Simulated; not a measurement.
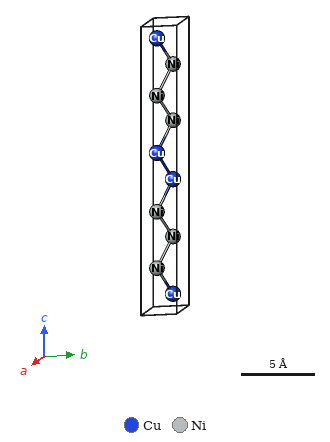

Figure 1. The structure (ball-and-stick view of the cell of the calculation, seen slightly off an axis). An atom can appear more than once, as a periodic image. Near neighbours in the periodic cell (some may lie outside the picture): Cu has 9 Cu at 2.51 to 2.58 Å and 3 Ni at 2.55 Å; Ni has 3 Cu at 2.55 Å and 9 Ni at 2.49 to 2.51 Å; Ni has 12 Ni at 2.49 to 2.51 Å.

# Run report: Cu$_{2}$Ni$_{3}$, single-point calculation (part 1 of 2)

- system: Cu$_{2}$Ni$_{3}$ (10 atoms in the cell)
- method: DFT, PBE, plane waves, PAW, spin-polarised

The structure was made by a generator, so it may or may not be a known phase. Figures and captions count atoms from 1; the log counts them from 0 in places.

Output:
```
Engine: dft, x86_64-unknown-linux-gnu
Pseudopotentials: kind: paw
Pseudopotential: Cu, paw, valence charge 19, recommended cutoff 420 eV (normal), Cu.paw
Pseudopotential: Ni, paw, valence charge 18, recommended cutoff 420 eV (normal), Ni.paw
Functional definition: PBE
  parameter kappa = 0.804
  parameter beta = 0.06672455060314922
  exchange = pbe_x(kappa = kappa, mu = beta*pi^2/3)
  correlation = pbe_c(beta = beta)
Crystal: 10 atoms, lattice volume = 113.051 Å³
Basis set: ecut = 420 eV, 2211 PW (Γ), exchange–correlation on 36×36×288 points (8 copies of the dense FFT grid, shifted against one another)
Bands: 113, of which v1, the nominal top of the filled ones, is band 92 counted from 1 (91 counted from 0)
Symmetry: 24 space group operations
Space group: P63/mmc (ITA 194), of the structure as read, at distance tolerance 4.8e-5 Å
Magnetic group: BNS 194.263 (UNI 1493), of the structure as read, at distance tolerance 4.8e-5 Å
k-points: 74 of 648
Non-local potential: Cu, projectors of the file, l = 0: 3, l = 1: 2, l = 2: 3, l = 3: 1
Non-local potential: Ni, projectors of the file, l = 0: 3, l = 1: 2, l = 2: 3, l = 3: 1
PAW form: soft (Blöchl's): semilocal exchange-correlation on the pseudo side does not see the compensation charge
PAW one-centre angular grid: Cu, 590 points (default); XC on 64 Gauss nodes
PAW one-centre angular grid: Ni, 590 points (default); XC on 64 Gauss nodes
Initial density: superposition of atomic densities (chi_scale 0.1, normalization cell)
Starting moments: Σ|m| = 3.64 μB on 6 of 10 sites
Initial wavefunctions: pseudopotential atomic-orbital guess
Functional: x = pbe(κ = 0.804, μ = 0.2195149727645171), c = pbe(β = 0.06672455060314922)
SCF iter   1: F=—  HF=-61534.006732 eV  |F-HF|=—  |Δ(HF+E_count)|=         —  Δρ=1.48e-1 (↑1.48e-1 ↓1.18e-1)  dr2=6.56e1  dr2_m=2.13e0  M=-5.330 μB ∫|m|=5.602 μB  β_m=1.00  ethr=3.10e-3  ⟨swp⟩=4.9  Hψ=49229  notcnv=0  defer=281
Mixer restart at iter 1: flushing history
preconditioner: auto → Kerker (q_TF=auto, 2.959 Å⁻¹)  [metal: Δε(μ)=0.003 eV  Ē_g=8.537 eV  σ=0.200 eV  W_gap=0.01  n_scr=48 (ndim 8)  ℏωp=35.6 eV  f_vac=0.000  D(μ)=18.28/eV (n_scr^D=298)]
spin=Collinear: Kerker preconditioning applied to the charge; magnetization (m = ρ↑ − ρ↓) channel mixes plain (no charge-response kernel on spin).
SCF iter   2: F=—  HF=-61549.343558 eV  |F-HF|=—  |Δ(HF+E_count)|=    1.53e1  Δρ=1.38e-1 (↑1.38e-1 ↓1.26e-1)  dr2=3.52e1  dr2_m=1.23e-1  M=-4.407 μB ∫|m|=5.029 μB  β_m=1.00  ethr=3.10e-3  ⟨swp⟩=3.1  Hψ=42748  notcnv=0  defer=1654  κ⁻¹=1.0e0(r=1)
SCF iter   3: F=—  HF=-61538.879898 eV  |F-HF|=—  |Δ(HF+E_count)|=    1.05e1  Δρ=1.15e-1 (↑1.15e-1 ↓9.64e-2)  dr2=7.31e1  dr2_m=8.61e-1  M=-3.535 μB ∫|m|=3.998 μB  β_m=1.00  ethr=3.10e-3  ⟨swp⟩=4.0  Hψ=39647  notcnv=0  defer=1795  κ⁻¹=3.1e-2(r=2)
SCF iter   4: F=—  HF=-61538.773226 eV  |F-HF|=—  |Δ(HF+E_count)|=   1.07e-1  Δρ=1.69e-1 (↑1.69e-1 ↓1.37e-1)  dr2=1.41e2  dr2_m=1.80e0  M=-3.459 μB ∫|m|=3.876 μB  β_m=1.00  ethr=3.10e-3  ⟨swp⟩=2.5  Hψ=22954  notcnv=0  defer=1748  κ⁻¹=1.0e-3(r=3)
SCF iter   5: F=—  HF=-61539.743326 eV  |F-HF|=—  |Δ(HF+E_count)|=   9.70e-1  Δρ=5.87e-2 (↑5.87e-2 ↓2.54e-2)  dr2=1.35e1  dr2_m=3.28e-1  M=-2.922 μB ∫|m|=3.471 μB  β_m=1.00  ethr=3.10e-3  ⟨swp⟩=2.6  Hψ=34133  notcnv=0  defer=1716  κ⁻¹=4.1e-4(r=4)
SCF iter   6: F=—  HF=-61539.018912 eV  |F-HF|=—  |Δ(HF+E_count)|=   7.24e-1  Δρ=1.58e-2 (↑1.36e-2 ↓1.58e-2)  dr2=9.73e-1  dr2_m=1.19e-2  M=-2.826 μB ∫|m|=3.347 μB  β_m=1.00  ethr=3.10e-3  ⟨swp⟩=2.1  Hψ=25752  notcnv=0  defer=1848  κ⁻¹=3.7e-5(r=5)
SCF iter   7: F=—  HF=-61538.579424 eV  |F-HF|=—  |Δ(HF+E_count)|=   4.39e-1  Δρ=4.39e-2 (↑4.39e-2 ↓2.95e-2)  dr2=2.99e0  dr2_m=1.12e-1  M=-2.641 μB ∫|m|=3.065 μB  β_m=1.00  ethr=5.29e-4  ⟨swp⟩=2.1  Hψ=34148  notcnv=0  defer=1845  κ⁻¹=2.6e-5(r=6)
SCF iter   8: F=—  HF=-61538.706578 eV  |F-HF|=—  |Δ(HF+E_count)|=   1.27e-1  Δρ=2.05e-2 (↑2.05e-2 ↓1.22e-2)  dr2=6.46e-1  dr2_m=3.54e-2  M=-2.833 μB ∫|m|=3.313 μB  β_m=1.00  ethr=5.29e-4  ⟨swp⟩=2.0  Hψ=26835  notcnv=0  defer=1845  κ⁻¹=2.5e-5(r=7)
SCF iter   9: F=—  HF=-61538.730153 eV  |F-HF|=—  |Δ(HF+E_count)|=   2.36e-2  Δρ=1.01e-2 (↑1.01e-2 ↓2.96e-3)  dr2=1.85e-1  dr2_m=1.57e-2  M=-2.912 μB ∫|m|=3.422 μB  β_m=1.00  ethr=3.51e-4  ⟨swp⟩=2.1  Hψ=25031  notcnv=0  defer=1843  κ⁻¹=4.5e-6(r=8)
SCF iter  10: F=—  HF=-61538.864905 eV  |F-HF|=—  |Δ(HF+E_count)|=   1.35e-1  Δρ=9.53e-3 (↑9.53e-3 ↓8.34e-3)  dr2=3.39e-1  dr2_m=4.88e-3  M=-3.027 μB ∫|m|=3.575 μB  β_m=1.00  ethr=1.01e-4  ⟨swp⟩=2.0  Hψ=26991  notcnv=0  defer=1838  κ⁻¹=1.8e-6(r=8)
SCF iter  11: F=—  HF=-61538.896407 eV  |F-HF|=—  |Δ(HF+E_count)|=   3.15e-2  Δρ=8.13e-3 (↑8.13e-3 ↓7.45e-3)  dr2=2.52e-1  dr2_m=1.31e-3  M=-3.093 μB ∫|m|=3.655 μB  β_m=1.00  ethr=1.01e-4  ⟨swp⟩=1.0  Hψ=17091  notcnv=0  defer=1838  κ⁻¹=1.9e-6(r=8)
SCF iter  12: F=—  HF=-61538.869727 eV  |F-HF|=—  |Δ(HF+E_count)|=   2.67e-2  Δρ=1.11e-3 (↑1.11e-3 ↓1.02e-3)  dr2=4.21e-3  dr2_m=2.78e-5  M=-3.086 μB ∫|m|=3.640 μB  β_m=1.00  ethr=1.01e-4  ⟨swp⟩=2.0  Hψ=19604  notcnv=0  defer=1834  κ⁻¹=3.4e-7(r=8)
SCF iter  13: F=—  HF=-61538.869559 eV  |F-HF|=—  |Δ(HF+E_count)|=   1.69e-4  Δρ=9.43e-4 (↑9.43e-4 ↓7.71e-4)  dr2=4.01e-3  dr2_m=3.79e-5  M=-3.083 μB ∫|m|=3.635 μB  β_m=1.00  ethr=2.29e-6  ⟨swp⟩=2.0  Hψ=24610  notcnv=0  defer=1826  κ⁻¹=8.7e-7(r=8)
SCF iter  14: F=—  HF=-61538.869185 eV  |F-HF|=—  |Δ(HF+E_count)|=   3.74e-4  Δρ=1.08e-4 (↑1.08e-4 ↓6.68e-5)  dr2=2.59e-5  dr2_m=5.17e-7  M=-3.084 μB ∫|m|=3.638 μB  β_m=1.00  ethr=2.18e-6  ⟨swp⟩=1.0  Hψ=16758  notcnv=0  defer=1826  κ⁻¹=5.6e-7(r=8)
SCF iter  15: F=—  HF=-61538.869212 eV  |F-HF|=—  |Δ(HF+E_count)|=   2.70e-5  Δρ=1.28e-4 (↑1.28e-4 ↓7.37e-5)  dr2=4.08e-5  dr2_m=2.14e-6  M=-3.087 μB ∫|m|=3.641 μB  β_m=1.00  ethr=1.41e-8  ⟨swp⟩=2.0  Hψ=23917  notcnv=0  defer=1826  κ⁻¹=2.9e-7(r=8)
SCF iter  16: F=—  HF=-61538.869214 eV  |F-HF|=—  |Δ(HF+E_count)|=   2.08e-6  Δρ=1.07e-4 (↑1.07e-4 ↓7.06e-5)  dr2=2.89e-5  dr2_m=1.31e-6  M=-3.087 μB ∫|m|=3.641 μB  β_m=1.00  ethr=1.41e-8  ⟨swp⟩=1.0  Hψ=16724  notcnv=0  defer=1826  κ⁻¹=4.5e-8(r=8)
SCF iter  17: F=—  HF=-61538.869216 eV  |F-HF|=—  |Δ(HF+E_count)|=   2.44e-6  Δρ=6.33e-5 (↑6.33e-5 ↓4.39e-5)  dr2=1.15e-5  dr2_m=4.52e-7  M=-3.087 μB ∫|m|=3.642 μB  β_m=1.00  ethr=1.41e-8  ⟨swp⟩=1.1  Hψ=16763  notcnv=0  defer=1826  κ⁻¹=1.8e-8(r=8)
SCF iter  18: F=—  HF=-61538.869217 eV  |F-HF|=—  |Δ(HF+E_count)|=   5.66e-7  Δρ=2.81e-5 (↑2.81e-5 ↓2.37e-5)  dr2=1.62e-6  dr2_m=2.69e-8  M=-3.088 μB ∫|m|=3.642 μB  β_m=1.00  ethr=6.27e-9  ⟨swp⟩=2.0  Hψ=23368  notcnv=0  defer=1826  κ⁻¹=9.8e-9(r=8)
SCF iter  19: F=—  HF=-61538.869217 eV  |F-HF|=—  |Δ(HF+E_count)|=   8.60e-8  Δρ=2.05e-5 (↑2.05e-5 ↓1.63e-5)  dr2=1.55e-6  dr2_m=2.69e-8  M=-3.088 μB ∫|m|=3.642 μB  β_m=1.00  ethr=8.80e-10  ⟨swp⟩=2.0  Hψ=24879  notcnv=0  defer=1826  κ⁻¹=8.4e-9(r=8)
SCF iter  20: F=—  HF=-61538.869217 eV  |F-HF|=—  |Δ(HF+E_count)|=   8.57e-8  Δρ=7.75e-6 (↑7.75e-6 ↓3.54e-6)  dr2=1.87e-7  dr2_m=7.62e-9  M=-3.088 μB ∫|m|=3.642 μB  β_m=1.00  ethr=8.42e-10  ⟨swp⟩=1.0  Hψ=16724  notcnv=0  defer=1826  κ⁻¹=7.2e-8(r=8)
SCF iter  21: F=—  HF=-61538.869217 eV  |F-HF|=—  |Δ(HF+E_count)|=   4.01e-8  Δρ=1.56e-6 (↑1.56e-6 ↓1.01e-6)  dr2=7.11e-9  dr2_m=2.49e-10  M=-3.088 μB ∫|m|=3.642 μB  β_m=1.00  ethr=1.01e-10  ⟨swp⟩=2.0  Hψ=21255  notcnv=0  defer=1826  κ⁻¹=5.2e-8(r=8)
SCF iter  22: F=-61538.869217 eV  HF=-61538.869217 eV  |F-HF|=8.06e-9  |Δ(HF+E_count)|=  3.93e-10  Δρ=1.97e-6 (↑1.97e-6 ↓4.65e-7)  dr2=8.43e-9  dr2_m=6.12e-10  M=-3.088 μB ∫|m|=3.642 μB  ethr=3.87e-12  ⟨swp⟩=8.8  Hψ=72944  notcnv=0
SCF 1 converged in 22 iterations: F = -61538.869217 eV  dr2 = 8.43e-9
  greatest PAW one-centre occupation: 1.001 electrons in one spin orbital (limit 2), on the Ni atom at site 8 (counted from 0), in its partial waves of l = 1
```

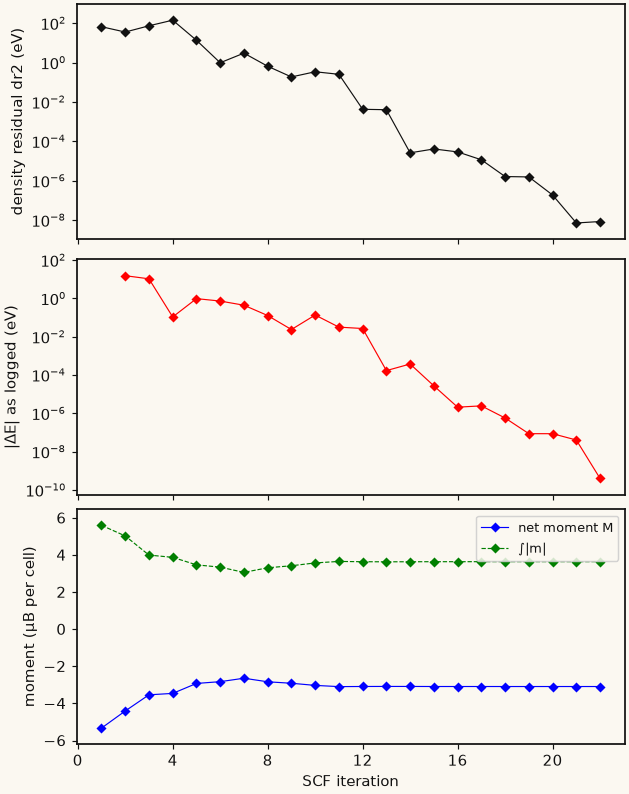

Figure 2. Convergence of the self-consistent field: density residual dr2, size of the energy change and magnetic moment against the SCF iteration. The residual falls unevenly and jumps up by a factor of two or more 2 times on the way down. The net moment goes from −5.3 to −3.1 μB per cell.

```
this state was not tested for a lower state beside it, because the mixer in use, unlike msr1, does not test its closes by its own steps (another_mixer; see scf.mixing.algorithm and scf.lower_state_search)
SCF converged after 22 iterations
Magnetization: -3.0880 μB (90.4560 up, 93.5440 down)
Absolute magnetization: 3.6626 μB (∫|ρ↑−ρ↓|, with the PAW one-centre terms)
Spin contamination: 0.0779 ħ² per cell (⟨S²⟩ above its minimum at these occupations)
Per-site moments (μB) at R_I (Å): [(0.007332718523151577, 1.0352857320824955), (0.00733271852315141, 1.0352857320824955), (0.007332718523151123, 1.0352857320824955), (0.007332718523151293, 1.0352857320824955), (-0.5011862421553305, 1.0259602596552226), (-0.6650712086581474, 1.0259602596552218), (-0.501186242155331, 1.025960259655222), (-0.5011862421553314, 1.0259602596552218), (-0.5011862421553315, 1.0259602596552218), (-0.6650712086581472, 1.025960259655222)]
Free energy (F): -61538.869217 eV
Harris-Foulkes:  -61538.869217 eV  (|F-HF|=8.06e-9)
Internal energy: -61538.614424 eV  (E = F + TS)
E sigma→0 (E₀):  -61538.741820 eV
Entropy (-TS):   -0.254793 eV (-25.479 meV/atom)
Fermi energy:    17.401358 eV
--- Per-component energies (eV) ---
  E_band       = -3156.151353
  E_kinetic    = 2892.865927
  E_local      = -36921.889822  (includes V_loc(G=0)·N_el)
  E_nonlocal   = 5376.605451
  E_hartree    = 15788.594247
  E_xc         = -866.350004
  E_vxc        = -1117.471476  (∫ρ·V_xc dr)
  E_paw        = -16432.441130  (= ΣΔE_a)
  E_vpaw       = -4963.454949  (= ΣTr[D̂ρ^β])
  E_aug_tail   = 0.003944  (compensation charges beyond the density's cutoff)
  E_ewald      = -31376.003038
  E_smearing   = -0.254793  (= −TS)
  E_closure    = -0.000000  (closes the sum)
  Σ components = -61538.869217   (vs F -61538.869217, Δ=0.00e0)
--- Forces (eV/Å), atoms counted from 1 ---
  atom   1  Cu     0.00000000     0.00000000    -0.00000155
  atom   2  Cu    -0.00000000     0.00000000     0.00000155
  atom   3  Cu    -0.00000000    -0.00000000     0.00000155
  atom   4  Cu    -0.00000000    -0.00000000    -0.00000155
  atom   5  Ni    -0.00000000     0.00000000     0.00004683
  atom   6  Ni     0.00000000     0.00000000     0.00000000
  atom   7  Ni     0.00000000     0.00000000    -0.00004683
  atom   8  Ni    -0.00000000    -0.00000000    -0.00004683
  atom   9  Ni    -0.00000000    -0.00000000     0.00004683
  atom  10  Ni    -0.00000000    -0.00000000     0.00000000
  max |Σ_I F_I| component: 1.85e-17 eV/Å
--- Stress (GPa, compression-positive) ---
        0.000161       0.000000       0.000000
        0.000000       0.000161       0.000000
        0.000000       0.000000       0.000005
  P = ⅓ Tr σ = 0.0001 GPa (0.001 kbar)
--- Band table (eV; the first three rows and the last of 148) ---
```

The run behind this (10 atoms in its input) took 3.2 min of wall time on 4 threads of Intel Xeon at 2.5 GHz (Skylake/Cascade Lake), with a peak memory of 1.7 GiB. Launch command: `dft run input.yaml --threads 4 --pin off --max-ram 8192MiB --backend cpu --events-out ev --progress --plain --runs-dir out`. The host was shared, and the program was a development build.
